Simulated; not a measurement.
# Li2As5: from a guess to a relaxed structure, part 2 of 4

Aim: relax a trial structure of Li2As5 and see where it ends.

DFT PBE, scalar-relativistic, plane waves, PAW. The steps go on from the part before.

## Step 3: Coarse relaxation

input.yaml reads:

```yaml
crystal:
  lattice:
    - [5.95978643, 0.0, 0.0]
    - [-2.97989321, 5.16132645, 0.0]
    - [0.0, 0.0, 5.09254235]
  atoms:
    - { symbol: Li, position: [0.0, 0.0, 0.6699625] }
    - { symbol: Li, position: [0.0, 0.0, 0.3300375] }
    - { symbol: As, position: [0.33333333, 0.66666667, 0.5] }
    - { symbol: As, position: [0.66666667, 0.33333333, 0.5] }
    - { symbol: As, position: [0.5, 0.0, 0.5] }
    - { symbol: As, position: [0.0, 0.5, 0.5] }
    - { symbol: As, position: [0.5, 0.5, 0.5] }
basis:
  ecutwfc: 420
kpoints:
  mp_grid: { grid: [3, 3, 4] }
hamiltonian:
  xc: pbe
scf:
  occupations: { method: gaussian, width: 0.1 }
  lower_state_search: "off"
output:
  forces: true
  stress: true
  eigenvalues: true
relax:
  adjacent_minimum: "off"
  f_tol: 0.04
  max_steps: 70
  cell: { stress_tol: 0.4 }
```

On the command line:

```sh
$ dft run input.yaml --threads 1 --pin off --max-ram 2048MiB --backend cpu --events-out ev --progress --plain --runs-dir out
```

What it wrote:

```text
Warning: RAYON_NUM_THREADS=1 ignored (pool sized by the plan → 1); use --threads N
Engine: dft, x86_64-unknown-linux-gnu
Pseudopotentials: kind: paw
Pseudopotential: Li, paw, valence charge 3, recommended cutoff 420 eV (normal), Li.paw
Pseudopotential: As, paw, valence charge 15, recommended cutoff 420 eV (normal), As.paw
Functional definition: PBE
  parameter kappa = 0.804
  parameter beta = 0.06672455060314922
  exchange = pbe_x(kappa = kappa, mu = beta*pi^2/3)
  correlation = pbe_c(beta = beta)
Crystal: 7 atoms, lattice volume = 156.649 Å³
Basis set: ecut = 420 eV, 3053 PW (Γ), exchange–correlation on 80×80×72 points (8 copies of the dense FFT grid, shifted against one another)
Bands: 49, of which v1, the nominal top of the filled ones, is band 41 counted from 1 (40 counted from 0)
Symmetry: 24 space group operations
Space group: P6/mmm (ITA 191), of the structure as read, at distance tolerance 5.4e-5 Å
k-points: 9 of 36
Non-local potential: Li, projectors of the file, l = 0: 3, l = 1: 2, l = 2: 1
Non-local potential: As, projectors of the file, l = 0: 2, l = 1: 2, l = 2: 3, l = 3: 1
PAW form: soft (Blöchl's): semilocal exchange-correlation on the pseudo side does not see the compensation charge
PAW one-centre angular grid: Li, 110 points (default); XC on 64 Gauss nodes
PAW one-centre angular grid: As, 590 points (default); XC on 64 Gauss nodes
Initial density: superposition of atomic densities (neutral atoms: chi_scale 0, normalization atom), corrected by the library's trained network
Initial wavefunctions: pseudopotential atomic-orbital guess
Functional: x = pbe(κ = 0.804, μ = 0.2195149727645171), c = pbe(β = 0.06672455060314922)
SCF iter   1: F=—  HF=-24647.791029 eV  |F-HF|=—  |Δ(HF+E_count)|=         —  Δρ=6.26e-3  dr2=4.53e-2  ethr=1.77e-3  ⟨swp⟩=7.3  Hψ=2037  notcnv=0
preconditioner: auto → Resta (q_TF=auto, 2.444 Å⁻¹)  ε∞=3.3  [insulator: Δε(μ)=0.319 eV  Ē_g=9.374 eV  σ=0.100 eV  W_gap=0.50  n_scr=44 (ndim 8)  ℏωp=14.2 eV  f_vac=0.304  D(μ)=0.65/eV (n_scr^D=0)  ε∞_Penn≈3.3]
SCF iter   2: F=—  HF=-24647.791754 eV  |F-HF|=—  |Δ(HF+E_count)|=   7.26e-4  Δρ=3.49e-3  dr2=1.58e-2  ethr=5.60e-5  ⟨swp⟩=1.2  Hψ=553  notcnv=0
SCF iter   3: F=—  HF=-24647.795517 eV  |F-HF|=—  |Δ(HF+E_count)|=   3.76e-3  Δρ=5.54e-4  dr2=1.01e-3  ethr=1.95e-5  ⟨swp⟩=2.8  Hψ=728  notcnv=0
SCF iter   4: F=—  HF=-24647.795517 eV  |F-HF|=—  |Δ(HF+E_count)|=   7.00e-7  Δρ=2.71e-4  dr2=2.88e-4  ethr=1.25e-6  ⟨swp⟩=2.0  Hψ=770  notcnv=0
SCF iter   5: F=—  HF=-24647.795736 eV  |F-HF|=—  |Δ(HF+E_count)|=   2.19e-4  Δρ=8.13e-5  dr2=2.80e-5  ethr=3.56e-7  ⟨swp⟩=2.2  Hψ=592  notcnv=0
SCF iter   6: F=—  HF=-24647.795783 eV  |F-HF|=—  |Δ(HF+E_count)|=   4.68e-5  Δρ=1.92e-5  dr2=1.03e-6  ethr=3.46e-8  ⟨swp⟩=2.0  Hψ=790  notcnv=0
SCF iter   7: F=-24647.795785 eV  HF=-24647.795785 eV  |F-HF|=4.77e-8  |Δ(HF+E_count)|=   1.85e-6  Δρ=3.91e-6  dr2=3.91e-8  ethr=1.23e-10  ⟨swp⟩=9.6  Hψ=2358  notcnv=0
SCF 1 converged in 7 iterations: F = -24647.795785 eV  dr2 = 3.91e-8
relax step   1: F+E_penalty+E_count = -24647.79578509 eV  Δ(F+E_penalty+E_count) = +0.000e0 eV  max|allowed force component| = 2.597e0 eV/Å  Δτ_max = 0.0000 Å  P = +104.823 GPa  Ω = 156.649 Å³  (7 SCF iters, dr2 threshold 1.00e-7 eV, accepted)
Crystal: 7 atoms, lattice volume = 172.498 Å³
Basis set: ecut = 420 eV, 3389 PW (Γ), exchange–correlation on 80×80×72 points (8 copies of the dense FFT grid, shifted against one another)
Initial density: handed on by an earlier stage of this run
Initial wavefunctions: those handed on with the density
iter 1 solved again at ethr=2.32e-4 eV; its pass at ethr=3.10e-3 eV (dr2=1.88e-1 eV) is discarded
SCF iter   1: F=—  HF=-24660.306880 eV  |F-HF|=—  |Δ(HF+E_count)|=         —  Δρ=8.46e-3  dr2=1.89e-1  ethr=2.32e-4  ⟨swp⟩=1.0  Hψ=2454  notcnv=0
preconditioner: auto → LDOS  [insulator: Δε(μ)=0.246 eV  Ē_g=8.866 eV  σ=0.100 eV  W_gap=0.73  n_scr=44 (ndim 8)  ℏωp=13.6 eV  f_vac=0.319  D(μ)=1.31/eV (n_scr^D=6)  ε∞_Penn≈3.4  β→1.0]
SCF iter   2: F=—  HF=-24660.265740 eV  |F-HF|=—  |Δ(HF+E_count)|=   4.11e-2  Δρ=3.31e-3  dr2=4.07e-2  ethr=2.32e-4  ⟨swp⟩=2.9  Hψ=957  notcnv=0  defer=1
SCF iter   3: F=—  HF=-24660.235689 eV  |F-HF|=—  |Δ(HF+E_count)|=   3.01e-2  Δρ=9.36e-4  dr2=3.91e-3  ethr=5.02e-5  ⟨swp⟩=2.0  Hψ=901  notcnv=0  defer=16
SCF iter   4: F=—  HF=-24660.233186 eV  |F-HF|=—  |Δ(HF+E_count)|=   2.50e-3  Δρ=2.11e-4  dr2=2.46e-4  ethr=4.83e-6  ⟨swp⟩=2.0  Hψ=771  notcnv=0  defer=16
SCF iter   5: F=—  HF=-24660.233291 eV  |F-HF|=—  |Δ(HF+E_count)|=   1.05e-4  Δρ=7.71e-5  dr2=1.92e-5  ethr=3.04e-7  ⟨swp⟩=3.0  Hψ=802  notcnv=0  defer=16
SCF iter   6: F=—  HF=-24660.233303 eV  |F-HF|=—  |Δ(HF+E_count)|=   1.15e-5  Δρ=2.31e-5  dr2=1.59e-6  ethr=2.36e-8  ⟨swp⟩=2.0  Hψ=775  notcnv=0  defer=16
SCF iter   7: F=-24660.233303 eV  HF=-24660.233303 eV  |F-HF|=2.92e-8  |Δ(HF+E_count)|=   4.48e-7  Δρ=7.88e-6  dr2=1.98e-7  ethr=8.64e-10  ⟨swp⟩=10.8  Hψ=2258  notcnv=0
SCF 2 converged in 7 iterations: F = -24660.233303 eV  dr2 = 1.98e-7
relax step   2: F+E_penalty+E_count = -24660.23330340 eV  Δ(F+E_penalty+E_count) = -1.244e1 eV  max|allowed force component| = 2.369e0 eV/Å  Δτ_max = 0.0193 Å  P = +69.108 GPa  Ω = 172.498 Å³  energy of the carried Pulay correction = -3.601e-3 eV  (7 SCF iters, dr2 threshold 7.00e-7 eV, accepted)
Crystal: 7 atoms, lattice volume = 189.419 Å³
Basis set: ecut = 420 eV, 3677 PW (Γ), exchange–correlation on 80×80×72 points (8 copies of the dense FFT grid, shifted against one another)
iter 1 solved again at ethr=2.19e-4 eV; its pass at ethr=3.10e-3 eV (dr2=1.77e-1 eV) is discarded
SCF iter   1: F=—  HF=-24668.896468 eV  |F-HF|=—  |Δ(HF+E_count)|=         —  Δρ=7.38e-3  dr2=1.79e-1  ethr=2.19e-4  ⟨swp⟩=1.0  Hψ=2468  notcnv=0
preconditioner: auto → Resta (q_TF=auto, 2.368 Å⁻¹)  ε∞=3.5  [insulator: Δε(μ)=0.227 eV  Ē_g=8.251 eV  σ=0.100 eV  W_gap=0.64  n_scr=44 (ndim 8)  ℏωp=13.0 eV  f_vac=0.319  D(μ)=1.11/eV (n_scr^D=0)  ε∞_Penn≈3.5]
SCF iter   2: F=—  HF=-24668.851435 eV  |F-HF|=—  |Δ(HF+E_count)|=   4.50e-2  Δρ=4.20e-3  dr2=6.65e-2  ethr=2.19e-4  ⟨swp⟩=2.8  Hψ=801  notcnv=0
preconditioner: auto → LDOS  [insulator: Δε(μ)=0.223 eV  Ē_g=8.276 eV  σ=0.100 eV  W_gap=0.77  n_scr=44 (ndim 8)  ℏωp=13.0 eV  f_vac=0.316  D(μ)=1.32/eV (n_scr^D=6)  ε∞_Penn≈3.5  β→1.0]
SCF iter   3: F=—  HF=-24668.840058 eV  |F-HF|=—  |Δ(HF+E_count)|=   1.14e-2  Δρ=1.57e-3  dr2=1.44e-2  ethr=8.20e-5  ⟨swp⟩=2.6  Hψ=875  notcnv=0
SCF iter   4: F=—  HF=-24668.830048 eV  |F-HF|=—  |Δ(HF+E_count)|=   1.00e-2  Δρ=2.32e-4  dr2=2.54e-4  ethr=1.78e-5  ⟨swp⟩=2.0  Hψ=790  notcnv=0
SCF iter   5: F=—  HF=-24668.830231 eV  |F-HF|=—  |Δ(HF+E_count)|=   1.83e-4  Δρ=7.68e-5  dr2=1.31e-5  ethr=3.14e-7  ⟨swp⟩=2.0  Hψ=811  notcnv=0
SCF iter   6: F=—  HF=-24668.830234 eV  |F-HF|=—  |Δ(HF+E_count)|=   2.89e-6  Δρ=1.75e-5  dr2=7.03e-7  ethr=1.62e-8  ⟨swp⟩=2.0  Hψ=784  notcnv=0
SCF iter   7: F=-24668.830235 eV  HF=-24668.830236 eV  |F-HF|=2.76e-7  |Δ(HF+E_count)|=   1.50e-6  Δρ=7.26e-6  dr2=1.56e-7  ethr=8.64e-10  ⟨swp⟩=8.7  Hψ=2357  notcnv=0
SCF 3 converged in 7 iterations: F = -24668.830235 eV  dr2 = 1.56e-7
relax step   3: F+E_penalty+E_count = -24668.83023523 eV  Δ(F+E_penalty+E_count) = -8.597e0 eV  max|allowed force component| = 2.033e0 eV/Å  Δτ_max = 0.0374 Å  P = +44.782 GPa  Ω = 189.419 Å³  energy of the carried Pulay correction = -7.083e-3 eV  (7 SCF iters, dr2 threshold 7.00e-7 eV, accepted)
[... from here on, the SCF cycles and remarks between the steps are left out ...]
relax step   4: F+E_penalty+E_count = -24674.85751824 eV  Δ(F+E_penalty+E_count) = -6.027e0 eV  max|allowed force component| = 1.553e0 eV/Å  Δτ_max = 0.0393 Å  P = +27.197 GPa  Ω = 214.191 Å³  energy of the carried Pulay correction = -1.162e-2 eV  (6 SCF iters, dr2 threshold 7.00e-7 eV, accepted)
relax step   5: F+E_penalty+E_count = -24678.74283548 eV  Δ(F+E_penalty+E_count) = -3.885e0 eV  max|allowed force component| = 1.124e0 eV/Å  Δτ_max = 0.0582 Å  P = +15.656 GPa  Ω = 237.007 Å³  energy of the carried Pulay correction = -1.530e-2 eV  (8 SCF iters, dr2 threshold 7.00e-7 eV, accepted)
relax step   6: F+E_penalty+E_count = -24680.95351223 eV  Δ(F+E_penalty+E_count) = -2.211e0 eV  max|allowed force component| = 6.258e-1 eV/Å  Δτ_max = 0.0866 Å  P = +7.302 GPa  Ω = 257.185 Å³  energy of the carried Pulay correction = -1.823e-2 eV  (9 SCF iters, dr2 threshold 7.00e-7 eV, accepted)
relax step   7: F+E_penalty+E_count = -24681.78081605 eV  Δ(F+E_penalty+E_count) = -8.273e-1 eV  max|allowed force component| = 1.474e-1 eV/Å  Δτ_max = 0.1554 Å  P = +0.894 GPa  Ω = 265.528 Å³  energy of the carried Pulay correction = -1.936e-2 eV  (9 SCF iters, dr2 threshold 7.00e-7 eV, accepted)
relax step   8: F+E_penalty+E_count = -24681.79672206 eV  Δ(F+E_penalty+E_count) = -1.591e-2 eV  max|allowed force component| = 1.033e-2 eV/Å  Δτ_max = 0.0268 Å  P = +0.033 GPa  Ω = 266.973 Å³  energy of the carried Pulay correction = -1.955e-2 eV  (7 SCF iters, dr2 threshold 7.00e-7 eV, accepted)
relax step   9: F+E_penalty+E_count = -24683.03137748 eV  Δ(F+E_penalty+E_count) = -1.235e0 eV  max|allowed force component| = 6.910e-3 eV/Å  Δτ_max = 0.0000 Å  P = +5.394 GPa  Ω = 266.973 Å³  stress off target by 7.33e0 GPa  SCF on the basis re-selected at this cell (its energy is not comparable with the rows above)  (9 SCF iters)
relax step  10: F+E_penalty+E_count = -24683.56416337 eV  Δ(F+E_penalty+E_count) = -5.328e-1 eV  max|allowed force component| = 2.907e-2 eV/Å  Δτ_max = 0.0087 Å  P = +2.935 GPa  Ω = 287.500 Å³  energy of the carried Pulay correction = -1.833e-3 eV  (7 SCF iters, dr2 threshold 7.00e-7 eV, accepted)
relax step  11: F+E_penalty+E_count = -24683.86812738 eV  Δ(F+E_penalty+E_count) = -3.040e-1 eV  max|allowed force component| = 8.012e-3 eV/Å  Δτ_max = 0.0059 Å  P = +0.979 GPa  Ω = 316.214 Å³  energy of the carried Pulay correction = -5.703e-3 eV  (6 SCF iters, dr2 threshold 7.00e-7 eV, accepted)
relax step  12: F+E_penalty+E_count = -24683.94942585 eV  Δ(F+E_penalty+E_count) = -8.130e-2 eV  max|allowed force component| = 1.109e-2 eV/Å  Δτ_max = 0.0102 Å  P = +0.189 GPa  Ω = 338.002 Å³  energy of the carried Pulay correction = -8.331e-3 eV  (6 SCF iters, dr2 threshold 7.00e-7 eV, accepted)
relax step  13: F+E_penalty+E_count = -24683.96426463 eV  Δ(F+E_penalty+E_count) = -1.484e-2 eV  max|allowed force component| = 1.009e-1 eV/Å  Δτ_max = 0.0641 Å  P = +0.001 GPa  Ω = 353.613 Å³  energy of the carried Pulay correction = -1.007e-2 eV  (6 SCF iters, dr2 threshold 5.06e-7 eV, accepted)
relax step  14: F+E_penalty+E_count = -24683.96849651 eV  Δ(F+E_penalty+E_count) = -4.232e-3 eV  max|allowed force component| = 3.842e-3 eV/Å  Δτ_max = 0.0356 Å  P = -0.035 GPa  Ω = 353.296 Å³  energy of the carried Pulay correction = -1.004e-2 eV  (5 SCF iters, dr2 threshold 6.36e-7 eV, accepted)
Basis set: ecut = 420 eV, 6855 PW (Γ), exchange–correlation on 120×120×90 points (8 copies of the dense FFT grid, shifted against one another)
iter 1 solved again at ethr=6.12e-7 eV; its pass at ethr=3.10e-3 eV (dr2=4.96e-4 eV) is discarded
SCF iter   1: F=—  HF=-24683.995746 eV  |F-HF|=—  |Δ(HF+E_count)|=         —  Δρ=4.77e-4  dr2=5.57e-4  ethr=6.12e-7  ⟨swp⟩=2.9  Hψ=2547  notcnv=0
preconditioner: auto → LDOS  [metal: Δε(μ)=0.031 eV  Ē_g=6.154 eV  σ=0.100 eV  W_gap=0.17  n_scr=58 (ndim 8)  ℏωp=9.8 eV  f_vac=0.358  D(μ)=10.83/eV (n_scr^D=82)  β→1.0]
SCF iter   2: F=—  HF=-24684.010271 eV  |F-HF|=—  |Δ(HF+E_count)|=   1.45e-2  Δρ=1.55e-4  dr2=4.42e-4  ethr=6.12e-7  ⟨swp⟩=2.0  Hψ=813  notcnv=0
SCF iter   3: F=—  HF=-24684.009968 eV  |F-HF|=—  |Δ(HF+E_count)|=   3.04e-4  Δρ=6.28e-5  dr2=4.77e-5  ethr=5.46e-7  ⟨swp⟩=2.0  Hψ=757  notcnv=0
SCF iter   4: F=—  HF=-24684.010147 eV  |F-HF|=—  |Δ(HF+E_count)|=   1.79e-4  Δρ=2.57e-5  dr2=1.09e-5  ethr=5.89e-8  ⟨swp⟩=2.7  Hψ=817  notcnv=0
SCF iter   5: F=—  HF=-24684.010147 eV  |F-HF|=—  |Δ(HF+E_count)|=   5.49e-8  Δρ=8.88e-6  dr2=1.38e-6  ethr=1.34e-8  ⟨swp⟩=2.0  Hψ=728  notcnv=0
SCF iter   6: F=—  HF=-24684.010183 eV  |F-HF|=—  |Δ(HF+E_count)|=   3.68e-5  Δρ=2.53e-6  dr2=7.10e-8  ethr=1.70e-9  ⟨swp⟩=2.0  Hψ=477  notcnv=0
SCF iter   7: F=-24684.010183 eV  HF=-24684.010183 eV  |F-HF|=1.73e-9  |Δ(HF+E_count)|=  3.06e-10  Δρ=8.70e-7  dr2=3.44e-9  ethr=5.53e-12  ⟨swp⟩=3.3  Hψ=1925  notcnv=0
SCF 15 converged in 7 iterations: F = -24684.010183 eV  dr2 = 3.44e-9
relax step  15: F+E_penalty+E_count = -24684.01018349 eV  Δ(F+E_penalty+E_count) = -4.169e-2 eV  max|allowed force component| = 3.892e-3 eV/Å  Δτ_max = 0.0000 Å  P = +0.158 GPa  Ω = 353.296 Å³  stress off target by 3.85e-1 GPa  SCF on the basis re-selected at this cell (its energy is not comparable with the rows above)  (7 SCF iters)
basis re-selected at this cell: Δ(F+E_penalty+E_count) = -4.169e-2 eV, ΔP = +0.193 GPa vs the last step (what re-selecting the basis moved, of the pressure what is left beyond the Pulay correction that the steps carried, after the strain that the cell walked since its last selection, with what the two solves' SCF thresholds leave and, on support functions, any second-order correction that the steps lacked; it is no measure of the basis error at this ecutwfc). The dense FFT grid was sized anew with the basis: this SCF ran on 60×60×45 points, the steps before it on 54×54×36, so part of this shift can come from that change (see relax.cell in the input reference). This SCF's stress stands 3.85e-1 GPa from its target on what of the cell is left free (relax.cell.stress_tol is 4.00e-1 GPa) and its largest allowed force component is 3.89e-3 eV/Å (relax.f_tol is 4.00e-2 eV/Å): within both
SCF converged after 7 iterations
Free energy (F): -24684.010183 eV
Harris-Foulkes:  -24684.010183 eV  (|F-HF|=1.73e-9)
Internal energy: -24683.956257 eV  (E = F + TS)
E sigma→0 (E₀):  -24683.983220 eV
Entropy (-TS):   -0.053926 eV (-7.704 meV/atom)
Fermi energy:    0.810078 eV
--- Per-component energies (eV) ---
  E_band       = -2038.711481
  E_kinetic    = 547.370978
  E_local      = -16833.357205  (includes V_loc(G=0)·N_el)
  E_nonlocal   = -3420.497552
  E_hartree    = 8470.293531
  E_xc         = -409.320164
  E_vxc        = -412.324690  (∫ρ·V_xc dr)
  E_paw        = -9214.955127  (= ΣΔE_a)
  E_vpaw       = 1139.507354  (= ΣTr[D̂ρ^β])
  E_aug_tail   = 0.000074  (compensation charges beyond the density's cutoff)
  E_ewald      = -3823.490792
  E_smearing   = -0.053926  (= −TS)
  E_closure    = -0.000000  (closes the sum)
  Σ components = -24684.010183   (vs F -24684.010183, Δ=0.00e0)
--- Forces (eV/Å), atoms counted from 1 ---
  atom   1  Li     0.00000000     0.00000000     0.00389191
  atom   2  Li     0.00000000     0.00000000    -0.00389191
  atom   3  As     0.00000000     0.00000000     0.00000000
  atom   4  As     0.00000000    -0.00000000     0.00000000
  atom   5  As    -0.00000000     0.00000000     0.00000000
  atom   6  As     0.00000000     0.00000000     0.00000000
  atom   7  As     0.00000000    -0.00000000     0.00000000
  max |Σ_I F_I| component: 4.63e-18 eV/Å
--- Stress (GPa, compression-positive) ---
        0.044526      -0.000000       0.000000
       -0.000000       0.044526       0.000000
        0.000000       0.000000       0.384904
  P = ⅓ Tr σ = 0.1580 GPa (1.580 kbar)
--- Band table (eV; the first three rows and the last of 9) ---
  k-point 0: bands = ["-48.0001", "-47.9908", "-35.2193", "-35.2193", "-35.2015", "-35.2015", "-35.1567", "-35.1496", "-35.1496", "-35.1473", "-35.1473", "-35.1450", "-34.4111", "-34.4051", "-34.4051", "-34.3721", "-34.3692", "-34.3692", "-34.3528", "-34.3505", "-34.3505", "-34.2703", "-34.2703", "-34.2703", "-34.2692", "-34.2689", "-34.2689", "-12.2043", "-10.6999", "-9.5447", "-9.5447", "-4.9717", "-3.9743", "-3.9743", "-1.8570", "-0.1996", "-0.1570", "-0.1570", "0.3856", "0.5231", "0.5231", "1.2073", "1.8663", "1.8663", "2.2087", "3.6543", "3.8385", "3.8385", "4.6004"]
  k-point 1: bands = ["-47.9994", "-47.9915", "-35.2193", "-35.2193", "-35.2015", "-35.2015", "-35.1567", "-35.1496", "-35.1496", "-35.1473", "-35.1473", "-35.1450", "-34.4111", "-34.4051", "-34.4051", "-34.3721", "-34.3692", "-34.3692", "-34.3528", "-34.3505", "-34.3505", "-34.2703", "-34.2703", "-34.2703", "-34.2692", "-34.2689", "-34.2689", "-12.2023", "-10.6982", "-9.5425", "-9.5425", "-4.9688", "-3.9709", "-3.9709", "-1.9632", "-0.2748", "-0.1259", "-0.1259", "0.4301", "0.4301", "0.5854", "1.2136", "1.7990", "1.8710", "1.8710", "3.7166", "3.8107", "3.8107", "4.8051"]
  k-point 2: bands = ["-47.9986", "-47.9924", "-35.2193", "-35.2193", "-35.2015", "-35.2015", "-35.1567", "-35.1496", "-35.1496", "-35.1473", "-35.1473", "-35.1450", "-34.4111", "-34.4051", "-34.4051", "-34.3721", "-34.3692", "-34.3692", "-34.3528", "-34.3505", "-34.3505", "-34.2703", "-34.2703", "-34.2703", "-34.2692", "-34.2689", "-34.2689", "-12.2003", "-10.6966", "-9.5404", "-9.5404", "-4.9659", "-3.9675", "-3.9675", "-2.0604", "-0.3462", "-0.0933", "-0.0933", "0.3432", "0.3432", "1.0158", "1.2061", "1.2200", "1.8757", "1.8757", "3.7230", "3.7552", "3.7552", "4.8101"]
  k-point 8: bands = ["-47.9986", "-47.9924", "-35.2173", "-35.2112", "-35.2112", "-35.2037", "-35.1501", "-35.1501", "-35.1496", "-35.1485", "-35.1485", "-35.1473", "-34.4079", "-34.4079", "-34.4042", "-34.3706", "-34.3706", "-34.3692", "-34.3518", "-34.3518", "-34.3513", "-34.2703", "-34.2703", "-34.2703", "-34.2690", "-34.2690", "-34.2689", "-11.7163", "-11.7163", "-9.5481", "-7.6144", "-7.6144", "-3.7779", "-1.5304", "-1.5304", "-1.1324", "-1.0865", "-1.0865", "0.2268", "0.8264", "0.8264", "1.2629", "1.5246", "2.1012", "2.1012", "3.9612", "4.0193", "4.0193", "4.2506"]
--- Relaxed structure (13 steps of the walk, 13 accepted, 2 SCFs on fresh bases) ---
  F+E_penalty+E_count = -24684.01018349 eV   max|allowed force component| = 3.892e-3 eV/Å   (the final SCF, on the basis selected at the relaxed cell)
  cell:  # Å, volume = 353.2964 Å³
    - [8.252768994969228, -3.997407171924159e-9, 0.0]
    - [-4.1263844940227585, 7.147107603206625, 0.0]
    - [0.0, 0.0, 5.989757003627431]
  atoms:
    - { symbol: Li, position: [-3.8227697910464725e-34, -7.492007043107442e-34, 0.7320459248323363] }
    - { symbol: Li, position: [9.214405956433935e-34, 1.401313465268403e-34, 0.26795407516766373] }
    - { symbol: As, position: [0.3333333333333333, 0.6666666666666666, 0.49999999999999994] }
    - { symbol: As, position: [0.6666666666666666, 0.3333333333333333, 0.49999999999999994] }
    - { symbol: As, position: [0.5, 0.0, 0.49999999999999994] }
    - { symbol: As, position: [-2.7755575615628914e-17, 0.5, 0.49999999999999994] }
    - { symbol: As, position: [0.5, 0.49999999999999994, 0.49999999999999994] }
```

Wall time 31 s (1 thread of AMD EPYC 9R45 (Zen 5), shared host); peak memory 0.62 GiB.

Step by step:

```csv
step,energy from step 1 (eV/cell),largest force component (eV/Å),pressure (GPa),volume (Å³)
1,0.0000,2.5965,104.82,156.65
2,-12.4375,2.3688,69.11,172.50
3,-21.0345,2.0330,44.78,189.42
4,-27.0617,1.5531,27.20,214.19
5,-30.9471,1.1236,15.66,237.01
6,-33.1577,0.6258,7.30,257.18
7,-33.9850,0.1474,0.89,265.53
8,-34.0009,0.0103,0.03,266.97
9,-35.2356,0.0069,5.39,266.97
10,-35.7684,0.0291,2.93,287.50
11,-36.0723,0.0080,0.98,316.21
12,-36.1536,0.0111,0.19,338.00
13,-36.1685,0.1009,0.00,353.61
14,-36.1727,0.0038,-0.03,353.30
15,-36.2144,0.0039,0.16,353.30
```

Step 1 is the start. Steps 9, 15 each repeat the geometry before them on a plane-wave basis chosen anew, so the energy can jump there without any move.

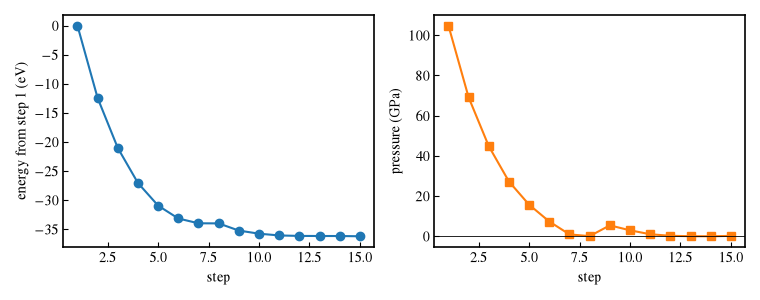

Energy and pressure along the relaxation.

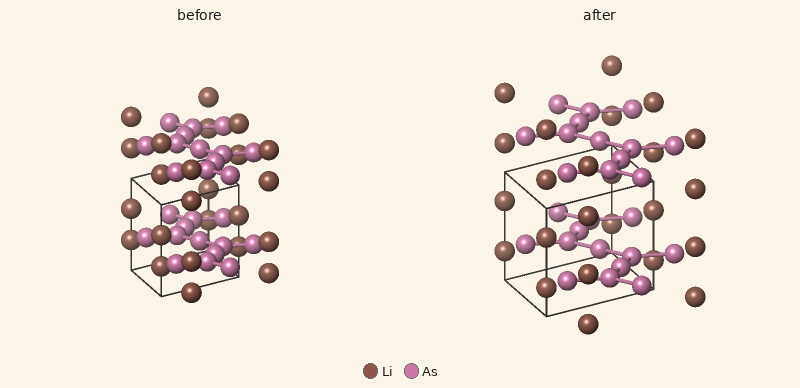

Before and after, at one scale.

|  | before | after | change |
| --- | --- | --- | --- |
| a (Å) | 5.960 | 8.253 | +38.5 % |
| b (Å) | 5.960 | 8.253 | +38.5 % |
| c (Å) | 5.093 | 5.990 | +17.6 % |
| volume (Å³/atom) | 22.38 | 50.47 | +125.5 % |
| shortest distance (Å) | 1.720 | 2.382 | +38.5 % |
| space group (0.01 Å) | P6/mmm | P6/mmm | same |

The run keeps the 24 symmetry operations of the start, so it could not have lowered the symmetry.

[end of part 2 of 4]
